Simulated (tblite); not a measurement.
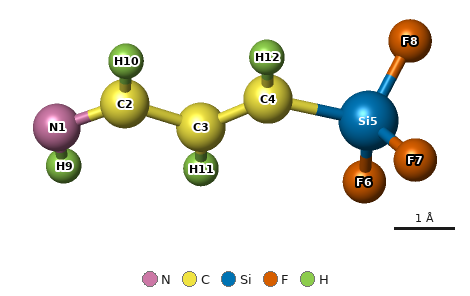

Figure 1. The structure as given in the input (ball-and-stick view, seen at a tilt; atoms are numbered from 1 in the order of the input). Bond lengths as drawn: C–C 1.34 to 1.46 Å, C–H 1.09 to 1.12 Å, C–N 1.29 Å, C–Si 1.82 Å, F–Si 1.59 to 1.61 Å and H–N 1.02 Å.

## Geometry relaxation, with input and output: C$_{3}$H$_{4}$F$_{3}$NSi (part 1 of 2)

The run: geometry relaxation of C$_{3}$H$_{4}$F$_{3}$NSi. Method and program: GFN2-xTB geometry optimisation, gas phase (tblite 0.8.0).

It belongs to a series of runs on one base structure; here: constitutional isomer.

## What the program printed
```
step      E/eV     max force
  0    -746.05085    2.211
  1    -746.11487    1.811
  2    -746.15390    0.428
  3    -746.17802    0.501
  4    -746.20776    0.731
  5    -746.22525    0.479
  6    -746.24556    0.385
  7    -746.25872    0.329
  8    -746.26392    0.122
  9    -746.26577    0.128
 10    -746.26774    0.156
 11    -746.26977    0.198
 12    -746.27109    0.122
 13    -746.27159    0.047
 14    -746.27180    0.042
 15    -746.27200    0.051
 16    -746.27218    0.043
 17    -746.27230    0.025
 18    -746.27237    0.024
 19    -746.27242    0.023
 20    -746.27248    0.025
 21    -746.27253    0.022
 22    -746.27256    0.022
 23    -746.27260    0.018
 24    -746.27263    0.013
 25    -746.27266    0.017
 26    -746.27269    0.020
 27    -746.27272    0.018
 28    -746.27277    0.023
 29    -746.27285    0.031
 30    -746.27295    0.031
 31    -746.27303    0.021
 32    -746.27307    0.016
 33    -746.27310    0.012
 34    -746.27312    0.012
 35    -746.27313    0.008
```

## Trajectory as extended XYZ (Å, eV, eV/Å), 36 frames, from step=0 to step=35
```
12
Properties=species:S:1:pos:R:3:forces:R:3 step=0 energy=-746.05085
N     3.0389   -0.2930   -0.4692   -1.8680   0.2130   1.1640
C     1.9624   -0.1836    0.2415    1.6200  -0.2550  -0.5780
C     0.6133   -0.0617   -0.2964    0.0460   0.0690   0.5700
C    -0.4366    0.0492    0.5320    0.6260  -0.1410   0.2890
Si   -2.1915    0.2074    0.0683   -0.3440   0.2850  -0.8260
F    -2.2941    0.2171   -1.5390   -0.3560   0.0250   0.7920
F    -2.7568    1.5836    0.6526   -0.1960  -0.5030  -0.2860
F    -3.0008   -1.0246    0.6620   -0.2380   0.3110  -0.1960
H     2.8157   -0.2729   -1.4676    0.2290  -0.0230   0.0370
H     2.0585   -0.1978    1.3548    0.0400   0.0230  -1.0250
H     0.4958   -0.0504   -1.3818    0.0000   0.0010   0.3620
H    -0.3036    0.0261    1.6168    0.4420  -0.0040  -0.3020
12
Properties=species:S:1:pos:R:3:forces:R:3 step=1 energy=-746.11487
N     3.0122   -0.2900   -0.4526    1.0970  -0.0940  -1.0510
C     1.9856   -0.1873    0.2332   -1.5000   0.0820   1.0110
C     0.6139   -0.0608   -0.2883    0.3470   0.0140   0.2100
C    -0.4276    0.0472    0.5362   -0.0930  -0.0490   0.1400
Si   -2.1964    0.2115    0.0565    0.2050  -0.0210  -0.0490
F    -2.2992    0.2174   -1.5276   -0.4040   0.0350   0.1200
F    -2.7596    1.5765    0.6485   -0.2800  -0.2810  -0.2130
F    -3.0042   -1.0202    0.6592   -0.2110   0.3410  -0.2250
H     2.8190   -0.2732   -1.4671    0.2580  -0.0240   0.3670
H     2.0590   -0.1975    1.3402    0.1320   0.0070  -0.6960
H     0.4958   -0.0504   -1.3766    0.0040   0.0050   0.4220
H    -0.2972    0.0260    1.6125    0.4460  -0.0130  -0.0370
12
Properties=species:S:1:pos:R:3:forces:R:3 step=2 energy=-746.15390
N     3.0168   -0.2901   -0.4593    0.0740   0.0010   0.0720
C     1.9758   -0.1874    0.2417   -0.1760  -0.0270  -0.2260
C     0.6178   -0.0603   -0.2840    0.1480   0.0140   0.1440
C    -0.4263    0.0461    0.5387   -0.1600  -0.0290   0.0490
Si   -2.1955    0.2123    0.0529    0.2840  -0.0920   0.1750
F    -2.3048    0.2179   -1.5234   -0.3990   0.0350  -0.1190
F    -2.7633    1.5716    0.6452   -0.3000  -0.1830  -0.1740
F    -3.0073   -1.0154    0.6561   -0.2130   0.3050  -0.2120
H     2.8226   -0.2736   -1.4631    0.1470  -0.0120   0.0390
H     2.0606   -0.1973    1.3290    0.1510  -0.0010  -0.2090
H     0.4958   -0.0504   -1.3708    0.0300   0.0040   0.3860
H    -0.2909    0.0259    1.6110    0.4140  -0.0160   0.0740
12
Properties=species:S:1:pos:R:3:forces:R:3 step=3 energy=-746.17802
N     3.0173   -0.2899   -0.4592   -0.0790   0.0060   0.2530
C     1.9705   -0.1883    0.2405    0.2740  -0.0400  -0.4170
C     0.6225   -0.0598   -0.2782   -0.2210   0.0260   0.1120
C    -0.4276    0.0449    0.5413    0.1320  -0.0390   0.0430
Si   -2.1903    0.2115    0.0531    0.1490  -0.0430   0.0580
F    -2.3156    0.2188   -1.5224   -0.3490   0.0310  -0.1050
F    -2.7711    1.5650    0.6399   -0.2920  -0.1020  -0.1340
F    -3.0132   -1.0069    0.6503   -0.2470   0.1870  -0.1530
H     2.8274   -0.2740   -1.4604    0.1180  -0.0080  -0.0890
H     2.0642   -0.1972    1.3181    0.1480  -0.0080   0.0910
H     0.4964   -0.0502   -1.3602    0.0270   0.0070   0.2280
H    -0.2793    0.0255    1.6112    0.3400  -0.0160   0.1130
12
Properties=species:S:1:pos:R:3:forces:R:3 step=4 energy=-746.20776
N     3.0194   -0.2896   -0.4572   -0.1500  -0.0040   0.2370
C     1.9660   -0.1904    0.2340    0.6440  -0.0250  -0.3460
C     0.6228   -0.0581   -0.2661   -0.0980  -0.0260  -0.2280
C    -0.4234    0.0417    0.5471   -0.0200   0.0090   0.3570
Si   -2.1805    0.2101    0.0520   -0.0250   0.0210  -0.0600
F    -2.3405    0.2210   -1.5210   -0.2410   0.0220  -0.0810
F    -2.7900    1.5521    0.6283   -0.2520   0.0230  -0.0720
F    -3.0287   -0.9897    0.6379   -0.2720   0.0050  -0.0650
H     2.8383   -0.2749   -1.4574    0.1090  -0.0050  -0.2100
H     2.0733   -0.1973    1.3020    0.1320  -0.0190   0.4250
H     0.4978   -0.0499   -1.3390   -0.0310   0.0140  -0.1120
H    -0.2534    0.0245    1.6136    0.2040  -0.0160   0.1550
12
Properties=species:S:1:pos:R:3:forces:R:3 step=5 energy=-746.22525
N     3.0220   -0.2899   -0.4560    0.0400  -0.0270   0.0050
C     1.9691   -0.1918    0.2282    0.4780   0.0100  -0.0200
C     0.6238   -0.0577   -0.2631   -0.2690  -0.0230   0.0900
C    -0.4228    0.0399    0.5580    0.2910  -0.0020   0.0600
Si   -2.1745    0.2096    0.0502   -0.2060   0.0410  -0.0850
F    -2.3604    0.2227   -1.5213   -0.1520   0.0150  -0.0300
F    -2.8063    1.5440    0.6196   -0.2020   0.0650  -0.0530
F    -3.0431   -0.9785    0.6288   -0.2400  -0.0520  -0.0410
H     2.8475   -0.2756   -1.4580    0.1190  -0.0060  -0.1980
H     2.0813   -0.1976    1.2976    0.1050  -0.0220   0.3980
H     0.4979   -0.0494   -1.3275   -0.0880   0.0180  -0.3900
H    -0.2333    0.0236    1.6175    0.1230  -0.0170   0.2640
12
Properties=species:S:1:pos:R:3:forces:R:3 step=6 energy=-746.24556
N     3.0284   -0.2910   -0.4568    0.1740  -0.0370  -0.2070
C     1.9779   -0.1930    0.2233    0.1540   0.0450   0.3020
C     0.6210   -0.0577   -0.2554    0.1320  -0.0620  -0.1140
C    -0.4167    0.0377    0.5706    0.0520   0.0360   0.1310
Si   -2.1708    0.2094    0.0475   -0.2600   0.0380  -0.0460
F    -2.3882    0.2252   -1.5224   -0.0390   0.0060   0.0480
F    -2.8303    1.5350    0.6076   -0.1240   0.0920  -0.0380
F    -3.0652   -0.9651    0.6164   -0.1690  -0.0900  -0.0260
H     2.8614   -0.2766   -1.4617    0.1170  -0.0090  -0.1370
H     2.0932   -0.1985    1.2980    0.0840  -0.0240   0.2420
H     0.4962   -0.0485   -1.3210   -0.1160   0.0170  -0.3670
H    -0.2058    0.0222    1.6280   -0.0040  -0.0130   0.2120
12
Properties=species:S:1:pos:R:3:forces:R:3 step=7 energy=-746.25872
N     3.0349   -0.2923   -0.4599    0.1980  -0.0270  -0.2340
C     1.9881   -0.1929    0.2241   -0.0870   0.0450   0.3140
C     0.6225   -0.0590   -0.2545    0.1120  -0.0380   0.0380
C    -0.4132    0.0373    0.5818    0.1150   0.0290  -0.1060
Si   -2.1730    0.2097    0.0457   -0.1860   0.0150   0.0490
F    -2.4064    0.2269   -1.5230    0.0250   0.0000   0.0860
F    -2.8480    1.5316    0.5994   -0.0710   0.0830  -0.0370
F    -3.0825   -0.9585    0.6081   -0.1050  -0.0770  -0.0310
H     2.8722   -0.2774   -1.4674    0.0920  -0.0100  -0.0410
H     2.1025   -0.1995    1.3045    0.0790  -0.0200   0.0440
H     0.4929   -0.0475   -1.3239   -0.0900   0.0080  -0.1970
H    -0.1888    0.0210    1.6390   -0.0820  -0.0070   0.1150
12
Properties=species:S:1:pos:R:3:forces:R:3 step=8 energy=-746.26392
N     3.0391   -0.2932   -0.4631    0.0690  -0.0040  -0.0810
C     1.9936   -0.1921    0.2275   -0.0530   0.0160   0.1090
C     0.6246   -0.0603   -0.2545    0.1210  -0.0160  -0.0060
C    -0.4103    0.0378    0.5842    0.0190   0.0260  -0.0780
Si   -2.1773    0.2100    0.0466   -0.0620  -0.0020   0.0950
F    -2.4122    0.2274   -1.5223    0.0380  -0.0020   0.0950
F    -2.8557    1.5326    0.5960   -0.0510   0.0620  -0.0360
F    -3.0909   -0.9582    0.6047   -0.0750  -0.0540  -0.0340
H     2.8775   -0.2778   -1.4712    0.0590  -0.0100   0.0000
H     2.1075   -0.2003    1.3099    0.0840  -0.0150  -0.0450
H     0.4900   -0.0471   -1.3292   -0.0370  -0.0010   0.0050
H    -0.1847    0.0205    1.6454   -0.1120  -0.0010  -0.0250
12
Properties=species:S:1:pos:R:3:forces:R:3 step=9 energy=-746.26577
N     3.0406   -0.2934   -0.4646    0.0110   0.0060   0.0110
C     1.9956   -0.1916    0.2297    0.0060  -0.0030  -0.0310
C     0.6271   -0.0610   -0.2552    0.0480   0.0030   0.0090
C    -0.4091    0.0386    0.5832   -0.0070   0.0180  -0.0640
Si   -2.1801    0.2101    0.0486   -0.0020  -0.0080   0.1020
F    -2.4122    0.2275   -1.5204    0.0320  -0.0020   0.0850
F    -2.8582    1.5346    0.5949   -0.0450   0.0410  -0.0340
F    -3.0942   -0.9599    0.6037   -0.0600  -0.0320  -0.0350
H     2.8797   -0.2781   -1.4727    0.0400  -0.0080   0.0090
H     2.1102   -0.2008    1.3116    0.0840  -0.0110  -0.0500
H     0.4885   -0.0470   -1.3314   -0.0030  -0.0060   0.0710
H    -0.1867    0.0203    1.6466   -0.1040   0.0030  -0.0740
12
Properties=species:S:1:pos:R:3:forces:R:3 step=10 energy=-746.26774
N     3.0425   -0.2936   -0.4660   -0.0290   0.0120   0.0810
C     1.9978   -0.1913    0.2311    0.0720  -0.0210  -0.1370
C     0.6302   -0.0616   -0.2554   -0.0330   0.0200   0.0080
C    -0.4079    0.0397    0.5811   -0.0430   0.0080  -0.0180
Si   -2.1828    0.2101    0.0527    0.0310  -0.0070   0.0830
F    -2.4119    0.2275   -1.5167    0.0260  -0.0030   0.0690
F    -2.8620    1.5372    0.5928   -0.0330   0.0120  -0.0280
F    -3.0990   -0.9619    0.6016   -0.0390  -0.0050  -0.0300
H     2.8828   -0.2785   -1.4740    0.0210  -0.0060   0.0100
H     2.1148   -0.2016    1.3122    0.0760  -0.0070  -0.0400
H     0.4870   -0.0470   -1.3320    0.0330  -0.0090   0.1000
H    -0.1904    0.0203    1.6464   -0.0820   0.0060  -0.0970
12
Properties=species:S:1:pos:R:3:forces:R:3 step=11 energy=-746.26977
N     3.0452   -0.2936   -0.4670   -0.0350   0.0110   0.0970
C     2.0008   -0.1912    0.2312    0.0980  -0.0280  -0.1700
C     0.6333   -0.0618   -0.2549   -0.0950   0.0300   0.0140
C    -0.4072    0.0409    0.5788   -0.0690  -0.0040   0.0230
Si   -2.1854    0.2100    0.0587    0.0320  -0.0030   0.0420
F    -2.4121    0.2276   -1.5107    0.0230  -0.0040   0.0380
F    -2.8678    1.5399    0.5893   -0.0160  -0.0140  -0.0130
F    -3.1060   -0.9637    0.5982   -0.0130   0.0190  -0.0170
H     2.8875   -0.2792   -1.4750    0.0090  -0.0030   0.0050
H     2.1221   -0.2026    1.3113    0.0570  -0.0020  -0.0240
H     0.4859   -0.0472   -1.3304    0.0580  -0.0100   0.0760
H    -0.1952    0.0202    1.6445   -0.0480   0.0080  -0.0720
12
Properties=species:S:1:pos:R:3:forces:R:3 step=12 energy=-746.27109
N     3.0478   -0.2936   -0.4672   -0.0130   0.0050   0.0500
C     2.0034   -0.1916    0.2295    0.0610  -0.0200  -0.1040
C     0.6344   -0.0615   -0.2538   -0.0880   0.0240   0.0160
C    -0.4076    0.0417    0.5777   -0.0630  -0.0110   0.0380
Si   -2.1868    0.2099    0.0636    0.0040   0.0030   0.0010
F    -2.4126    0.2277   -1.5055    0.0240  -0.0050   0.0040
F    -2.8730    1.5412    0.5861   -0.0050  -0.0210   0.0040
F    -3.1120   -0.9641    0.5949    0.0010   0.0240   0.0000
H     2.8918   -0.2798   -1.4754    0.0090  -0.0010  -0.0020
H     2.1288   -0.2034    1.3093    0.0350   0.0000  -0.0170
H     0.4860   -0.0474   -1.3276    0.0570  -0.0070   0.0220
H    -0.1988    0.0203    1.6423   -0.0210   0.0090  -0.0130
12
Properties=species:S:1:pos:R:3:forces:R:3 step=13 energy=-746.27159
N     3.0491   -0.2935   -0.4670    0.0050  -0.0010  -0.0020
C     2.0045   -0.1921    0.2278    0.0070  -0.0060  -0.0240
C     0.6336   -0.0610   -0.2527   -0.0420   0.0110   0.0140
C    -0.4089    0.0417    0.5779   -0.0360  -0.0110   0.0280
Si   -2.1872    0.2099    0.0654   -0.0180   0.0050  -0.0170
F    -2.4127    0.2276   -1.5034    0.0250  -0.0050  -0.0160
F    -2.8753    1.5411    0.5848   -0.0060  -0.0110   0.0140
F    -3.1145   -0.9635    0.5935   -0.0010   0.0150   0.0100
H     2.8938   -0.2801   -1.4754    0.0160   0.0000  -0.0080
H     2.1320   -0.2037    1.3076    0.0210   0.0000  -0.0170
H     0.4870   -0.0477   -1.3259    0.0400  -0.0040  -0.0110
H    -0.2000    0.0205    1.6414   -0.0120   0.0070   0.0280
12
Properties=species:S:1:pos:R:3:forces:R:3 step=14 energy=-746.27180
N     3.0496   -0.2935   -0.4670    0.0060  -0.0030  -0.0260
C     2.0047   -0.1923    0.2268   -0.0230   0.0020   0.0170
C     0.6324   -0.0605   -0.2521   -0.0050   0.0020   0.0100
C    -0.4100    0.0414    0.5786   -0.0110  -0.0090   0.0160
Si   -2.1876    0.2100    0.0655   -0.0230   0.0050  -0.0190
F    -2.4123    0.2275   -1.5031    0.0240  -0.0040  -0.0240
F    -2.8761    1.5407    0.5847   -0.0090  -0.0020   0.0170
F    -3.1151   -0.9630    0.5933   -0.0070   0.0060   0.0140
H     2.8946   -0.2802   -1.4755    0.0200   0.0000  -0.0110
H     2.1334   -0.2037    1.3066    0.0150   0.0000  -0.0170
H     0.4882   -0.0478   -1.3254    0.0250  -0.0010  -0.0160
H    -0.2005    0.0207    1.6416   -0.0130   0.0060   0.0390
12
Properties=species:S:1:pos:R:3:forces:R:3 step=15 energy=-746.27200
N     3.0499   -0.2935   -0.4673   -0.0020  -0.0040  -0.0350
C     2.0048   -0.1925    0.2259   -0.0350   0.0090   0.0360
C     0.6313   -0.0602   -0.2515    0.0230  -0.0060   0.0060
C    -0.4113    0.0411    0.5795    0.0110  -0.0050   0.0030
Si   -2.1883    0.2101    0.0653   -0.0170   0.0020  -0.0150
F    -2.4113    0.2273   -1.5035    0.0210  -0.0040  -0.0260
F    -2.8769    1.5405    0.5851   -0.0120   0.0030   0.0160
F    -3.1157   -0.9625    0.5935   -0.0120   0.0010   0.0140
H     2.8957   -0.2802   -1.4758    0.0190   0.0000  -0.0140
H     2.1348   -0.2038    1.3056    0.0100  -0.0010  -0.0120
H     0.4897   -0.0479   -1.3254    0.0080   0.0010  -0.0070
H    -0.2014    0.0210    1.6425   -0.0140   0.0040   0.0340
12
Properties=species:S:1:pos:R:3:forces:R:3 step=16 energy=-746.27218
N     3.0499   -0.2936   -0.4680   -0.0130  -0.0030  -0.0280
C     2.0047   -0.1926    0.2254   -0.0280   0.0100   0.0310
C     0.6305   -0.0599   -0.2508    0.0330  -0.0110   0.0030
C    -0.4124    0.0407    0.5804    0.0220   0.0000  -0.0060
Si   -2.1894    0.2104    0.0650   -0.0030   0.0000  -0.0080
F    -2.4097    0.2270   -1.5042    0.0170  -0.0020  -0.0210
F    -2.8779    1.5404    0.5857   -0.0120   0.0010   0.0110
F    -3.1167   -0.9621    0.5940   -0.0130   0.0020   0.0100
H     2.8972   -0.2803   -1.4766    0.0130   0.0000  -0.0160
H     2.1366   -0.2039    1.3046    0.0040  -0.0010  -0.0020
H     0.4915   -0.0481   -1.3255   -0.0070   0.0030   0.0080
H    -0.2029    0.0214    1.6440   -0.0140   0.0010   0.0170
12
Properties=species:S:1:pos:R:3:forces:R:3 step=17 energy=-746.27230
N     3.0496   -0.2937   -0.4688   -0.0170  -0.0010  -0.0140
C     2.0045   -0.1925    0.2253   -0.0070   0.0070   0.0120
C     0.6304   -0.0599   -0.2503    0.0230  -0.0100   0.0040
C    -0.4129    0.0404    0.5809    0.0180   0.0040  -0.0070
Si   -2.1904    0.2105    0.0648    0.0100  -0.0020  -0.0030
F    -2.4081    0.2268   -1.5050    0.0140  -0.0010  -0.0120
F    -2.8790    1.5405    0.5864   -0.0080  -0.0070   0.0050
F    -3.1178   -0.9618    0.5944   -0.0090   0.0080   0.0050
H     2.8986   -0.2804   -1.4776    0.0030   0.0010  -0.0150
H     2.1382   -0.2041    1.3039    0.0000  -0.0010   0.0080
H     0.4926   -0.0482   -1.3254   -0.0140   0.0030   0.0190
H    -0.2046    0.0217    1.6452   -0.0110   0.0000  -0.0020
12
Properties=species:S:1:pos:R:3:forces:R:3 step=18 energy=-746.27237
N     3.0491   -0.2938   -0.4694   -0.0110   0.0000  -0.0030
C     2.0044   -0.1923    0.2254    0.0110   0.0020  -0.0030
C     0.6307   -0.0600   -0.2499    0.0060  -0.0060   0.0060
C    -0.4128    0.0403    0.5811    0.0060   0.0050  -0.0030
Si   -2.1908    0.2105    0.0647    0.0140  -0.0030  -0.0020
F    -2.4069    0.2266   -1.5055    0.0120  -0.0010  -0.0030
F    -2.8797    1.5404    0.5868   -0.0040  -0.0140   0.0000
F    -3.1186   -0.9616    0.5947   -0.0050   0.0140   0.0000
H     2.8994   -0.2804   -1.4784   -0.0060   0.0010  -0.0120
H     2.1391   -0.2042    1.3038   -0.0010   0.0000   0.0120
H     0.4930   -0.0481   -1.3250   -0.0150   0.0020   0.0190
H    -0.2058    0.0219    1.6459   -0.0080  -0.0010  -0.0100
12
Properties=species:S:1:pos:R:3:forces:R:3 step=19 energy=-746.27242
N     3.0487   -0.2938   -0.4701    0.0000   0.0010   0.0020
C     2.0045   -0.1922    0.2255    0.0200  -0.0030  -0.0110
C     0.6310   -0.0603   -0.2495   -0.0070  -0.0010   0.0060
C    -0.4126    0.0404    0.5811   -0.0050   0.0040   0.0020
Si   -2.1908    0.2105    0.0646    0.0130  -0.0020  -0.0020
F    -2.4059    0.2265   -1.5059    0.0110  -0.0010   0.0020
F    -2.8804    1.5400    0.5870   -0.0010  -0.0170  -0.0030
F    -3.1193   -0.9611    0.5949   -0.0010   0.0160  -0.0030
H     2.8999   -0.2804   -1.4792   -0.0130   0.0010  -0.0070
H     2.1398   -0.2042    1.3038    0.0000   0.0000   0.0110
H     0.4929   -0.0481   -1.3244   -0.0120   0.0010   0.0130
H    -0.2066    0.0220    1.6461   -0.0040  -0.0010  -0.0110
```

Run time: the GFN2-xTB geometry optimisation behind this (12 atoms in its input) took 0.32 s (wall time) on one thread of Arm Neoverse N1, with a peak memory of 0.18 GiB. The host was shared with other jobs.
